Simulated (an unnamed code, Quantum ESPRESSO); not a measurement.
# Gate doping of W2COS MXene, 1 layer, part 2 of 9

How rigid are the bands of W2COS MXene, 1 layer under field-effect doping?

Quantum ESPRESSO 7.5; plane-wave DFT, PBE, GBRV ultrasoft pseudopotentials; geometry by the unnamed code with PAW datasets.

So far: Set-up; Geometry from the unnamed code.

## 3. Ground state: neutral sheet, no gate

The neutral sheet is the reference for densities and bands.

Level of this step: plane-wave DFT, PBE, GBRV ultrasoft pseudopotentials (Quantum ESPRESSO 7.5).

g0.in reads:

```
&control
  prefix = 'g0'
  outdir = './out'
  pseudo_dir = './pseudo'
  calculation = 'scf'
  tprnfor = .true.
  tefield = .true.
  dipfield = .true.
/
&system
  ibrav = 0
  nat = 5
  ntyp = 4
  ecutwfc = 40
  ecutrho = 200
  occupations = 'smearing'
  smearing = 'fd'
  degauss = 0.004
  edir = 3
  emaxpos = 0.20032
  eopreg = 0.01
  eamp = 0.0
  nbnd = 28
/
&electrons
  conv_thr = 1e-07
  mixing_beta = 0.4
  electron_maxstep = 120
  mixing_mode = 'local-TF'
/
ATOMIC_SPECIES
  S   32.0600  s_pbe_v1.4.uspp.F.UPF
  W   183.8400  w_pbe_v1.2.uspp.F.UPF
  C   12.0110  c_pbe_v1.2.uspp.F.UPF
  O   15.9990  o_pbe_v1.2.uspp.F.UPF
CELL_PARAMETERS angstrom
  3.18072057609168 -0.00000000000000 0.00000000000000
  -1.59036028804584 2.75458482123527 0.00000000000000
  0.00000000000000 0.00000000000000 27.31723824040000
ATOMIC_POSITIONS crystal
  S   0.333333333333 0.666666666667 0.410308634172
  W   0.666666666667 0.333333333333 0.470740074614
  C   0.000000000000 0.000000000000 0.511661961076
  W   0.333333333333 0.666666666667 0.550775522765
  O   0.666666666667 0.333333333333 0.591263659373
K_POINTS automatic
  12 12 1 0 0 0
```

Command:

```bash
OMP_NUM_THREADS=1 mpirun -n 4 pw.x -nk 4 -in g0.in > g0.out
```

What it wrote:

```text
Program PWSCF v.7.5 starts
[citation notice left out]

     Parallel version (MPI & OpenMP), running on       4 processor cores
     Number of MPI processes:                 4
     Threads/MPI process:                     1

     MPI processes distributed on     1 nodes
[...]
Current dimensions of program PWSCF are:
     Max number of different atomic species (ntypx) = 10
     Max number of k-points (npk) =  40000
     Max angular momentum in pseudopotentials (lmaxx) =  4
     Presently no symmetry can be used with electric field

     K-points division:     npool     =       4
     Subspace diagonalization in iterative solution of the eigenvalue problem:
     a serial algorithm will be used

     G-vector sticks info
     --------------------
     sticks:   dense  smooth     PW     G-vecs:    dense   smooth      PW
     Sum         499     397    139                77303    55083   10843

     Using Slab Decomposition

     bravais-lattice index     =            0
     lattice parameter (alat)  =       6.0107  a.u.
     unit-cell volume          =    1615.1582 (a.u.)^3
     number of atoms/cell      =            5
     number of atomic types    =            4
     number of electrons       =        44.00
     number of Kohn-Sham states=           28
     kinetic-energy cutoff     =      40.0000  Ry
     charge density cutoff     =     200.0000  Ry
     scf convergence threshold =      1.0E-07
     mixing beta               =       0.4000
     number of iterations used =            8  local-TF  mixing
     Exchange-correlation= SLA  PW   PBE  PBE
                           (   1   4   3   4   0   0   0)

     celldm(1)=   6.010691  celldm(2)=   0.000000  celldm(3)=   0.000000
     celldm(4)=   0.000000  celldm(5)=   0.000000  celldm(6)=   0.000000

     crystal axes: (cart. coord. in units of alat)
               a(1) = (   1.000000  -0.000000   0.000000 )
               a(2) = (  -0.500000   0.866025   0.000000 )
               a(3) = (   0.000000   0.000000   8.588380 )

     reciprocal axes: (cart. coord. in units 2 pi/alat)
               b(1) = (  1.000000  0.577350 -0.000000 )
               b(2) = (  0.000000  1.154701 -0.000000 )
               b(3) = ( -0.000000 -0.000000  0.116436 )

     PseudoPot. # 1 for S  read from file:
     ./pseudo/s_pbe_v1.4.uspp.F.UPF
     Pseudo is Ultrasoft + core correction, Zval =  6.0
     Generated by new atomic code, or converted to UPF format
     Using radial grid of  907 points,  6 beta functions with:
                l(1) =   0
                l(2) =   0
                l(3) =   1
                l(4) =   1
                l(5) =   2
                l(6) =   2
     Q(r) pseudized with  8 coefficients,  rinner =    1.300   1.300   1.300
                                                       1.300   1.300

     PseudoPot. # 2 for W  read from file:
     ./pseudo/w_pbe_v1.2.uspp.F.UPF
     Pseudo is Ultrasoft + core correction, Zval = 14.0
     Generated by new atomic code, or converted to UPF format
     Using radial grid of  923 points,  8 beta functions with:
                l(1) =   0
                l(2) =   0
                l(3) =   0
                l(4) =   1
                l(5) =   1
                l(6) =   2
                l(7) =   2
                l(8) =   3
     Q(r) pseudized with  6 coefficients,  rinner =    1.350   1.350   1.350
                                                       1.350   1.350   1.350
                                                       1.350

     PseudoPot. # 3 for C  read from file:
     ./pseudo/c_pbe_v1.2.uspp.F.UPF
     Pseudo is Ultrasoft + core correction, Zval =  4.0
     Generated by new atomic code, or converted to UPF format
     Using radial grid of  721 points,  4 beta functions with:
                l(1) =   0
                l(2) =   0
                l(3) =   1
                l(4) =   1
     Q(r) pseudized with  8 coefficients,  rinner =    1.100   1.100   1.100

     PseudoPot. # 4 for O  read from file:
     ./pseudo/o_pbe_v1.2.uspp.F.UPF
     Pseudo is Ultrasoft + core correction, Zval =  6.0
     Generated by new atomic code, or converted to UPF format
     Using radial grid of  737 points,  5 beta functions with:
                l(1) =   0
                l(2) =   0
                l(3) =   1
                l(4) =   1
                l(5) =   2
     Q(r) pseudized with  8 coefficients,  rinner =    0.900   0.900   0.900
                                                       0.900   0.900

     atomic species   valence    mass     pseudopotential
     S                 6.00    32.06000     S ( 1.00)
     W                14.00   183.84000     W ( 1.00)
     C                 4.00    12.01100     C ( 1.00)
     O                 6.00    15.99900     O ( 1.00)

     No symmetry found

   Cartesian axes

     site n.     atom                  positions (alat units)
         1        S      tau(   1) = (  -0.0000000   0.5773503   3.5238866  )
         2        W      tau(   2) = (   0.5000000   0.2886751   4.0428948  )
         3        C      tau(   3) = (   0.0000000   0.0000000   4.3943476  )
         4        W      tau(   4) = (  -0.0000000   0.5773503   4.7302697  )
         5        O      tau(   5) = (   0.5000000   0.2886751   5.0779972  )

     number of k points=    74  Fermi-Dirac smearing, width (Ry)=  0.0040
                       cart. coord. in units 2pi/alat
        k(    1) = (   0.0000000   0.0000000   0.0000000), wk =   0.0138889
        k(    2) = (   0.0000000   0.0962250   0.0000000), wk =   0.0277778
        k(    3) = (   0.0000000   0.1924501   0.0000000), wk =   0.0277778
        k(    4) = (   0.0000000   0.2886751   0.0000000), wk =   0.0277778
        k(    5) = (   0.0000000   0.3849002   0.0000000), wk =   0.0277778
        k(    6) = (   0.0000000   0.4811252   0.0000000), wk =   0.0277778
        k(    7) = (   0.0000000  -0.5773503   0.0000000), wk =   0.0138889
        k(    8) = (   0.0833333   0.0481125   0.0000000), wk =   0.0277778
        k(    9) = (   0.0833333   0.1443376   0.0000000), wk =   0.0277778
        k(   10) = (   0.0833333   0.2405626   0.0000000), wk =   0.0277778
[...]
k(   74) = (  -0.5000000  -0.8660254   0.0000000), wk =   0.0138889

     Dense  grid:    77303 G-vectors     FFT dimensions: (  27,  27, 240)

     Smooth grid:    55083 G-vectors     FFT dimensions: (  25,  25, 216)

[...]
negative rho (up, down):  1.356E-01 0.000E+00

[...]
Dipole               -0.1091 Ry au,         -0.2774 Debye
[...]
total energy              =    -386.21607978 Ry
     estimated scf accuracy    <       0.00014871 Ry

     iteration # 14     ecut=    40.00 Ry     beta= 0.40
[...]
negative rho (up, down):  1.363E-01 0.000E+00

[...]
Dipole               -0.0935 Ry au,         -0.2376 Debye
[...]
total energy              =    -386.21607060 Ry
     estimated scf accuracy    <       0.00007964 Ry

     iteration # 15     ecut=    40.00 Ry     beta= 0.40
[...]
negative rho (up, down):  1.364E-01 0.000E+00

[...]
Dipole               -0.0812 Ry au,         -0.2064 Debye
[...]
total energy              =    -386.21606911 Ry
     estimated scf accuracy    <       0.00003396 Ry

     iteration # 16     ecut=    40.00 Ry     beta= 0.40
[...]
negative rho (up, down):  1.364E-01 0.000E+00

[...]
Dipole               -0.0767 Ry au,         -0.1949 Debye
[...]
total energy              =    -386.21606681 Ry
     estimated scf accuracy    <       0.00001361 Ry

     iteration # 17     ecut=    40.00 Ry     beta= 0.40
[...]
negative rho (up, down):  1.363E-01 0.000E+00

[...]
Dipole               -0.0760 Ry au,         -0.1931 Debye
[...]
total energy              =    -386.21606670 Ry
     estimated scf accuracy    <       0.00000413 Ry

     iteration # 18     ecut=    40.00 Ry     beta= 0.40
[...]
negative rho (up, down):  1.362E-01 0.000E+00

[...]
Dipole               -0.0755 Ry au,         -0.1919 Debye
[...]
total energy              =    -386.21606585 Ry
     estimated scf accuracy    <       0.00000213 Ry

     iteration # 19     ecut=    40.00 Ry     beta= 0.40
[...]
negative rho (up, down):  1.362E-01 0.000E+00

[...]
Dipole               -0.0745 Ry au,         -0.1894 Debye
[...]
total energy              =    -386.21606577 Ry
     estimated scf accuracy    <       0.00000058 Ry

     iteration # 20     ecut=    40.00 Ry     beta= 0.40
[...]
negative rho (up, down):  1.362E-01 0.000E+00

[...]
Dipole               -0.0747 Ry au,         -0.1899 Debye
[...]
total energy              =    -386.21606572 Ry
     estimated scf accuracy    <       0.00000026 Ry

     iteration # 21     ecut=    40.00 Ry     beta= 0.40
[...]
negative rho (up, down):  1.362E-01 0.000E+00

[...]
Dipole               -0.0741 Ry au,         -0.1884 Debye
[...]
total energy              =    -386.21606573 Ry
     estimated scf accuracy    <       0.00000014 Ry

     iteration # 22     ecut=    40.00 Ry     beta= 0.40
[...]
negative rho (up, down):  1.362E-01 0.000E+00

[...]
Dipole               -0.0743 Ry au,         -0.1889 Debye
[...]
End of self-consistent calculation

          k = 0.0000 0.0000 0.0000 (  6799 PWs)   bands (ev):

   -75.6177 -75.1286 -40.0154 -39.6653 -39.6653 -39.2931 -39.2307 -39.2307
   -19.3080 -15.0908 -13.0534  -8.3603  -6.9952  -6.9952  -4.5394  -4.3115
    -4.3115  -2.7474  -2.4398  -2.4398  -1.1122  -1.1122  -0.8748   0.8080
     0.8080   1.2656   2.3145   2.3145

          k = 0.0000 0.0962 0.0000 (  6821 PWs)   bands (ev):

   -75.6165 -75.1275 -40.0088 -39.6959 -39.6722 -39.2929 -39.2489 -39.2353
   -19.2637 -14.9778 -13.0639  -8.2292  -7.0315  -6.9091  -4.7436  -4.3588
    -4.3340  -2.9083  -2.6046  -2.5318  -1.5890  -0.9266  -0.4529   0.8736
     0.9379   1.5571   2.1195   2.3317

          k = 0.0000 0.1925 0.0000 (  6873 PWs)   bands (ev):

   -75.6130 -75.1246 -39.9919 -39.7747 -39.6909 -39.3196 -39.2732 -39.2480
   -19.1514 -14.6531 -13.0824  -7.8735  -7.0706  -6.6882  -5.4212  -4.4527
    -4.1876  -3.7209  -2.7259  -2.4917  -2.1497  -0.7076  -0.0436   0.9145
     1.3882   1.8557   2.3346   2.4387

          k = 0.0000 0.2887 0.0000 (  6856 PWs)   bands (ev):

   -75.6083 -75.1206 -39.9745 -39.8727 -39.7158 -39.3843 -39.2775 -39.2647
   -19.0195 -14.1683 -13.0699  -7.5849  -6.9634  -6.4523  -5.8754  -4.8492
    -4.6034  -3.9476  -2.8088  -2.6328  -2.5072  -0.4878   0.2889   1.0386
     1.8745   1.9030   2.3900   3.4286

          k = 0.0000 0.3849 0.0000 (  6882 PWs)   bands (ev):

   -75.6035 -75.1166 -39.9968 -39.9322 -39.7406 -39.4437 -39.2841 -39.2816
   -18.9135 -13.6668 -12.9394  -7.9370  -6.5683  -6.3525  -5.8734  -5.3664
    -4.5971  -4.3798  -3.0953  -2.6366  -2.4900  -0.0925   0.5767   1.2382
     1.9049   1.9411   2.8339   4.2352

          k = 0.0000 0.4811 0.0000 (  6910 PWs)   bands (ev):

   -75.6000 -75.1137 -40.0575 -39.9347 -39.7588 -39.4797 -39.2939 -39.2917
   -18.8524 -13.4042 -12.5918  -8.5217  -6.3784  -6.3766  -5.7032  -5.3754
    -4.8284  -4.4779  -3.2037  -2.6558  -2.3685   0.3556   0.7386   1.4089
     1.7777   2.0219   3.2010   4.4830

[...]
the Fermi energy is     0.1627 ev

!    total energy              =    -386.21606572 Ry
     estimated scf accuracy    <       0.00000003 Ry
     smearing contrib. (-TS)   =      -0.00093354 Ry
     internal energy E=F+TS    =    -386.21513218 Ry

     The total energy is F=E-TS. E is the sum of the following terms:
     one-electron contribution =   -4262.50456042 Ry
     hartree contribution      =    2128.94172362 Ry
     xc contribution           =    -101.88071588 Ry
     ewald contribution        =    1849.22837751 Ry
     electric field correction =       0.00004299 Ry

     convergence has been achieved in  22 iterations

     negative rho (up, down):  1.362E-01 0.000E+00

     Forces acting on atoms (cartesian axes, Ry/au):

     atom    1 type  1   force =     0.00000001   -0.00000004   -0.00072371
     atom    2 type  2   force =    -0.00000003   -0.00000006   -0.00234279
     atom    3 type  3   force =     0.00000002    0.00000005   -0.00054326
     atom    4 type  2   force =    -0.00000003   -0.00000003    0.00056921
     atom    5 type  4   force =     0.00000003    0.00000008    0.00304055

     Total force =     0.003985     Total SCF correction =     0.001024
     SCF correction compared to forces is large: reduce conv_thr to get better values

[...]
=------------------------------------------------------------------------------=
   JOB DONE.
=------------------------------------------------------------------------------=
[key lines of the parts left out:]
Dipole field         -0.0006 Ry au,
```

This step gave:

| Item | Value |
| --- | --- |
| free energy | -5254.7373 eV |
| energy at zero smearing | -5254.7309 eV |
| Fermi energy | 0.1627 eV |
| dipole along the normal | -0.03933 e·Å |
| valence top, on the run's zero | 0.5534 eV |
| conduction bottom, on the run's zero | -0.8748 eV |

By band count these two levels touch or overlap: there is no gap, and they are no band edges.

The run needed 22 iterations to bring the estimated error under 1e-07 Ry.

## 4. Valence density

plot_num = 0 writes the valence density.

g0.rho.in reads:

```
&inputpp
  prefix = 'g0'
  outdir = './out'
  filplot = 'g0.rho.dat'
  plot_num = 0
/
```

Command:

```bash
OMP_NUM_THREADS=1 mpirun -n 4 pp.x -in g0.rho.in > g0.rho.out
```

What it wrote:

```text
[banner, memory and clock lines left out]
Program POST-PROC v.7.5 starts

          URL

     ./out/g0.save/

     IMPORTANT: XC functional enforced from input :
     Exchange-correlation= PBE
                           (   1   4   3   4   0   0   0)
     Any further DFT definition will be discarded
     Please, verify this is what you really want

     negative rho (up, down):  1.362E-01 0.000E+00

     Adding external electric field

     Computed dipole along edir(3) :
        Dipole               -0.0743 Ry au,         -0.1889 Debye
        Dipole field         -0.0006 Ry au,

        Potential amp.        0.0591 Ry
        Total length         51.1059 bohr

     Calling punch_plot, plot_num =   0
     Writing data to file  g0.rho.dat
     Message from routine chdens:
     namelist plot not found or invalid, exiting
```

Read from the output:

| Property | Result |
| --- | --- |
| electrons by integration | 44.00 e |

Mean over planes. The valence density, planar mean by z:

```
z (Å)  valence density, planar mean (e/Å³)
  7.5                               2.5e-5
 10.0                               0.0625
 12.5                                 1.06
 15.0                                 1.16
 17.5                               0.0134
 20.0                               3.5e-6
```

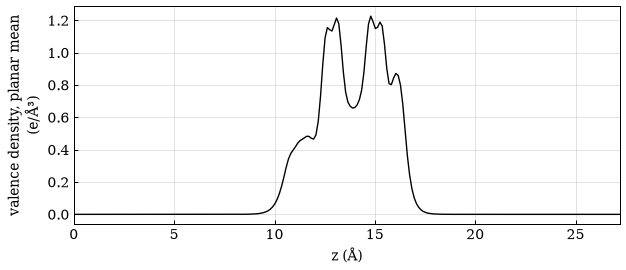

Valence density, planar mean, plotted against z.

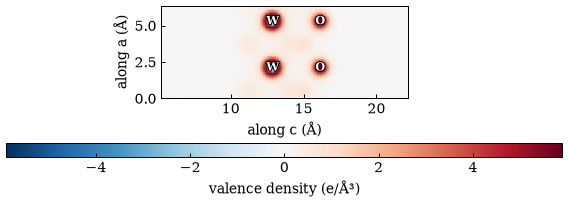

Valence density in the ca plane at fractional y = 0.333, with atoms of W and O within 0.2 Å of it. It is the smooth field of the valence electrons, not physical close to the nuclei. The far vacuum is left out of the map.

## 5. Potential by pp.x

The neutral sheet's potential is written as the reference.

g0.pot.in reads:

```
&inputpp
  prefix = 'g0'
  outdir = './out'
  filplot = 'g0.pot.dat'
  plot_num = 11
/
```

Command:

```bash
OMP_NUM_THREADS=1 mpirun -n 4 pp.x -in g0.pot.in > g0.pot.out
```

(Part 2 of 9 ends here.)

[Logs are printed without paths, hosts, clocks, repeated set-up lines and the standing remarks that a program may print on its own settings, such as how far it seeks lower states.]

[Hosts, paths, dates, database ids (printed as entryN), source tags and the programs' standing remarks are cut or masked in the printed files.]

[Maps of the electrostatic potential energy from the unnamed code leave out the sawtooth potential of an applied field or a dipole correction, so their vacuum need not be flat; planar profiles and work functions include it.]
